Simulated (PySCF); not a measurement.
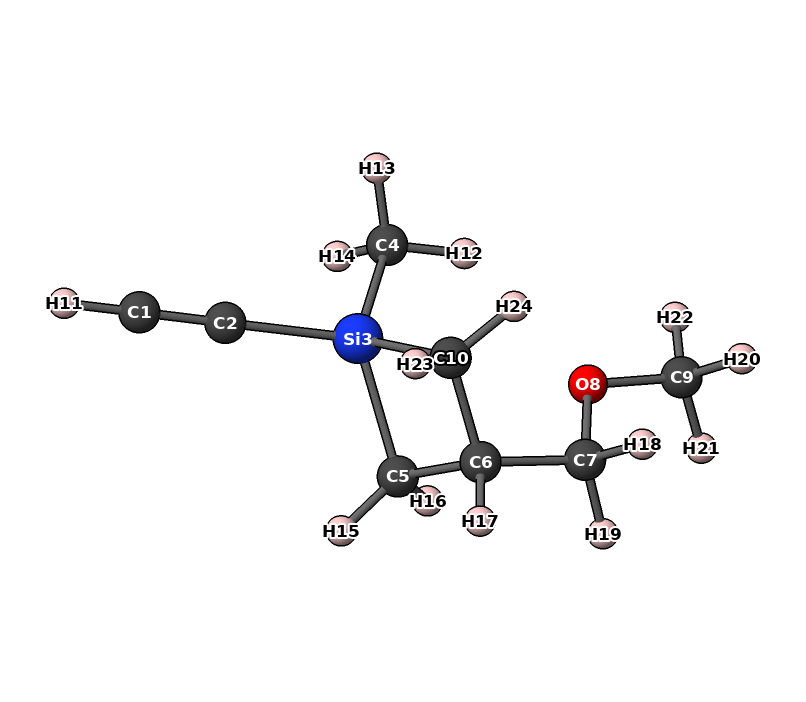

The questions are on isotropic NMR shieldings of the H atoms. The geometry was computed by an optimisation with GFN2-xTB. No frequency run is at hand to confirm it as a minimum. Properties computed with GIAO PBE0/pcSseg-1 NMR shielding, non-relativistic, gas phase (PySCF 2.14.0).

Give the isotropic NMR shieldings of the H atoms atom by atom.

```
atom  σ (ppm)
 H11    29.71
 H12    30.89
 H13    31.49
 H14    31.49
 H15    29.87
 H16    30.42
 H17    29.18
 H18    28.29
 H19    28.31
 H20    28.36
 H21    28.37
 H22    27.74
 H23    29.87
 H24    30.43
```

The geometry is semi-empirical. Around Si such bond lengths and angles can be off by a tenth of an ångström or more and by several degrees, and values that hang on the shape move with them.

Run time: the PBE0/pcSseg-1 NMR shielding run behind this (24 atoms in its input) took 1.8 min (wall time) on one thread of Intel Xeon at 2.7 GHz, with a peak memory of 1.2 GiB. The host was shared with other jobs.
